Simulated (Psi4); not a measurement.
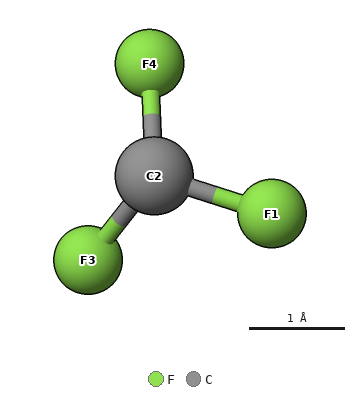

Fig. 1: The structure (ball-and-stick view, seen at a tilt; atoms are numbered from 1 in the order of the input).

# Single-point calculation, with input and output: CF$_{3}$ (charge +1)

CF$_{3}$, charge +1, computed with PBE0/def2-SVP, RKS (Psi4 1.11).

The geometry is that of the parent species in another charge or spin state. The geometry comes from this level: PBE0-D4/def2-TZVP.

### The input (calc.inp)
```
memory 1600 MB

molecule geom {
  1 1
  F     -2.31963882     0.04705418     0.50153331
  C     -0.07464418    -0.11243870    -0.54178448
  F      1.24514054    -1.97457483     0.42953475
  F      1.14914246     2.03995935    -0.38909461
  units bohr
  symmetry c1
}

set {
  basis def2-SVP
  puream true
  scf_type pk
  dft_radial_points 250
  dft_spherical_points 1202
}

energy('pbe0')
print_variables()
```

Machine: 1 thread of Intel Xeon @ 2.90GHz (Ice Lake), 12 GiB of memory available, shared host.

Launched with:
```bash
psi4 calc.inp calc.out -n 1
```

### The program's output
```
Psi4 1.11 release

   => Loading Basis Set <=

    Name: DEF2-SVP
    Role: ORBITAL
    Keyword: BASIS

         ---------------------------------------------------------
                                   SCF
                              RKS Reference
                        1 Threads,   1525 MiB Core
         ---------------------------------------------------------

  ==> Geometry <==

    Molecular point group: c1
    Full point group: C1

    Geometry (in Bohr), charge = 1, multiplicity = 1:

       Center              X                  Y                   Z               Mass
    ------------   -----------------  -----------------  -----------------  -----------------
         F           -2.327210216178     0.035649165659     0.446526355535    18.998403162730
         C           -0.082215576178    -0.123843714341    -0.596791434465    12.000000000000
         F            1.237569143822    -1.985979844341     0.374527795535    18.998403162730
         F            1.141571063822     2.028554335659    -0.444101564465    18.998403162730

  Running in c1 symmetry.

  Rotational constants: A =      0.36476  B =      0.36467  C =      0.18864 [cm^-1]
  Rotational constants: A =  10935.35879  B =  10932.44684  C =   5655.21106 [MHz]
  Nuclear repulsion =  124.596026562554357

  Charge       = 1
  Multiplicity = 1
  Electrons    = 32
  Nalpha       = 16
  Nbeta        = 16

  ==> Algorithm <==

  SCF Algorithm Type is PK.
  DIIS enabled.
  MOM disabled.
  Fractional occupation disabled.
  Guess Type is SAD.
  Energy threshold   = 1.00e-06
  Density threshold  = 1.00e-06
  Integral threshold = 1.00e-12

  ==> Primary Basis <==

  Basis Set: DEF2-SVP
    Blend: DEF2-SVP
    Number of shells: 24
    Number of basis functions: 56
    Number of Cartesian functions: 60
    Spherical Harmonics?: true
    Max angular momentum: 2

  ==> DFT Potential <==

   => LibXC <=

    Version 7.1.2

   => Composite Functional: PBE0 <=

    PBE0 Hyb-GGA Exchange-Correlation Functional

    Deriv               =              1
    GGA                 =           TRUE
    Meta                =          FALSE

    Exchange Hybrid     =           TRUE
    MP2 Hybrid          =          FALSE

   => Exchange Functionals <=

    0.7500   Perdew, Burke & Ernzerhof

   => Exact (HF) Exchange <=

    0.2500               HF

   => Correlation Functionals <=

    1.0000   Perdew, Burke & Ernzerhof

   => LibXC Density Thresholds  <==

    XC_HYB_GGA_XC_PBEH:  1.00E-15

   => Molecular Quadrature <=

    Radial Scheme          =       TREUTLER
    Pruning Scheme         =           NONE
    Nuclear Scheme         =       TREUTLER

    Blocking Scheme        =         OCTREE
    BS radius alpha        =              1
    Pruning alpha          =              1
    Radial Points          =            250
    Spherical Points       =           1202
    Total Points           =        1138022
    Total Blocks           =           7542
    Max Points             =            256
    Max Functions          =             55
    Weights Tolerance      =       1.00E-15

  ==> Integral Setup <==

  Using in-core PK algorithm.
   Calculation information:
      Number of atoms:                   4
      Number of AO shells:              24
      Number of primitives:             48
      Number of atomic orbitals:        60
      Number of basis functions:        56

      Integral cutoff                 1.00e-12
      Number of threads:                 1

  Performing in-core PK
  Using 2548812 doubles for integral storage.
  We computed 43873 shell quartets total.
  Whereas there are 45150 unique shell quartets.

  ==> DiskJK: Disk-Based J/K Matrices <==

    J tasked:                  Yes
    K tasked:                  Yes
    wK tasked:                  No
    Memory [MiB]:               75
    Schwarz Cutoff:          1E-12

  Cached 50.0% of DFT collocation blocks in 0.792 [GiB].

  Minimum eigenvalue in the overlap matrix is 2.2641310194E-02.
  Reciprocal condition number of the overlap matrix is 6.3195196079E-03.
    Using symmetric orthogonalization.

  ==> Pre-Iterations <==

  SCF Guess: Superposition of Atomic Densities via on-the-fly atomic UHF (no occupation information).

   -------------------------
    Irrep   Nso     Nmo
   -------------------------
     A         56      56
   -------------------------
    Total      56      56
   -------------------------

  ==> Iterations <==

                        Total Energy        Delta E     RMS |[F,P]|

   @RKS iter SAD:  -336.78756097989930   -3.36788e+02   0.00000e+00
   @RKS iter   1:  -336.47142658684788    3.16134e-01   8.88486e-03 DIIS/ADIIS
   @RKS iter   2:  -336.24102503861690    2.30402e-01   1.74376e-02 DIIS/ADIIS
   @RKS iter   3:  -336.57514855582565   -3.34124e-01   8.71643e-04 DIIS/ADIIS
   @RKS iter   4:  -336.57602477091172   -8.76215e-04   1.62383e-04 DIIS/ADIIS
   @RKS iter   5:  -336.57605038131970   -2.56104e-05   1.30885e-05 DIIS
   @RKS iter   6:  -336.57605061182483   -2.30505e-07   5.47498e-06 DIIS
   @RKS iter   7:  -336.57605061905605   -7.23122e-09   5.13394e-06 DIIS
   @RKS iter   8:  -336.57605064728227   -2.82262e-08   2.96020e-07 DIIS
  Energy and wave function converged.

  ==> Post-Iterations <==

   Electrons on quadrature grid:
      Ntotal   =   31.9999999700 ; deviation = -2.997e-08

    Orbital Energies [Eh]
    ---------------------

    Doubly Occupied:

       1A    -25.202791     2A    -25.202750     3A    -25.202725
       4A    -10.926620     5A     -1.716257     6A     -1.622748
       7A     -1.622680     8A     -1.067968     9A     -0.981336
      10A     -0.981311    11A     -0.939272    12A     -0.843976
      13A     -0.843960    14A     -0.812046    15A     -0.812011
      16A     -0.789680

    Virtual:

      17A     -0.522024    18A     -0.150246    19A     -0.150142
      20A     -0.139086    21A      0.029960    22A      0.139139
      23A      0.141899    24A      0.141920    25A      0.746402
      26A      0.746447    27A      0.803964    28A      0.816045
      29A      0.816077    30A      0.958174    31A      1.019612
      32A      1.059620    33A      1.059680    34A      1.211545
      35A      1.211562    36A      1.333622    37A      1.381849
      38A      1.381887    39A      1.525104    40A      1.634757
      41A      1.634902    42A      2.645360    43A      2.678404
      44A      2.678418    45A      2.682879    46A      2.688047
      47A      2.690648    48A      2.690671    49A      2.825526
      50A      2.825604    51A      2.985915    52A      3.197599
      53A      3.197680    54A      3.376184    55A      3.518898
      56A      3.518992

    Final Occupation by Irrep:
              A
    DOCC [    16 ]
    NA   [    16 ]
    NB   [    16 ]

  @RKS Final Energy:  -336.57605064728227

   => Energetics <=

    Nuclear Repulsion Energy =            124.5960265625543570
    One-Electron Energy =                -703.7991562110221366
    Two-Electron Energy =                 269.8579338651932176
    DFT Exchange-Correlation Energy =     -27.2308548640076857
    Empirical Dispersion Energy =           0.0000000000000000
    VV10 Nonlocal Energy =                  0.0000000000000000
    Total Energy =                       -336.5760506472822726

Computation Completed

Properties will be evaluated at   0.000000,   0.000000,   0.000000 [a0]

Properties computed using the SCF density matrix

 Multipole Moments:

 ------------------------------------------------------------------------------------
     Multipole            Electronic (a.u.)      Nuclear  (a.u.)        Total (a.u.)
 ------------------------------------------------------------------------------------

 L = 1.  Multiply by 2.5417464519 to convert [e a0] to [Debye]
 Dipole X            :         -0.0580814           -0.0259235           -0.0840049
 Dipole Y            :         -0.0877209           -0.0390494           -0.1267703
 Dipole Z            :         -0.4219096           -0.1881753           -0.6100849
 Magnitude           :                                                    0.6287537

 ------------------------------------------------------------------------------------

	total time  =         27 seconds =       0.45 minutes

  Variable Map:
  ----------------------------------------------------------------------------
  "CURRENT ENERGY"              =>    -336.576050647282
  "CURRENT REFERENCE ENERGY"    =>    -336.576050647282
  "DD SOLVATION ENERGY"         =>       0.000000000000
  "DFT FUNCTIONAL TOTAL ENERGY" =>    -336.576050647282
  "DFT TOTAL ENERGY"            =>    -336.576050647282
  "DFT VV10 ENERGY"             =>       0.000000000000
  "DFT XC ENERGY"               =>     -27.230854864008
  "GRID ELECTRONS ALPHA"        =>      15.999999985015
  "GRID ELECTRONS BETA"         =>      15.999999985015
  "GRID ELECTRONS TOTAL"        =>      31.999999970030
  "NUCLEAR REPULSION ENERGY"    =>     124.596026562554
  "ONE-ELECTRON ENERGY"         =>    -703.799156211022
  "PCM POLARIZATION ENERGY"     =>       0.000000000000
  "PE ENERGY"                   =>       0.000000000000
  "SCF ITERATION ENERGY"        =>    -336.576050647282
  "SCF ITERATIONS"              =>       8.000000000000
  "SCF TOTAL ENERGY"            =>    -336.576050647282
  "TWO-ELECTRON ENERGY"         =>     269.857933865193
  "XC GRID RADIAL POINTS"       =>     250.000000000000
  "XC GRID SPHERICAL POINTS"    =>    1202.000000000000
  "XC GRID TOTAL POINTS"        => 1138022.000000000000

  Array Variable Map:
  ----------------------------------------------------------------------------
  "CURRENT DIPOLE"              =>      -0.084004949295 ... -0.610084940791 1 by 3
  "SCF DIPOLE"                  =>      -0.084004949295 ... -0.610084940791 1 by 3
  "SCF TOTAL ENERGIES"          =>    -336.787560979899 ... -336.576050647282 1 by 9

    Psi4 run time: 0:00:26.90
```

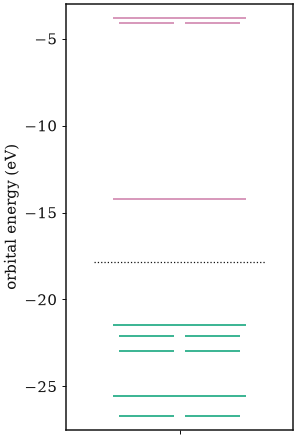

Fig. 2: Orbital energies near the frontier; the dotted line parts filled from empty levels, and levels within 0.02 eV of each other stand side by side. Highest filled −21.49 eV, lowest empty −14.21 eV, 7.28 eV apart.

### Summary

- outcome: converged
- total energy: −336.576051 hartree
- basis functions: 56
- HOMO: −21.49 eV
- LUMO: −14.20 eV
- wall time: 29 s
- peak memory: 1.2 GiB
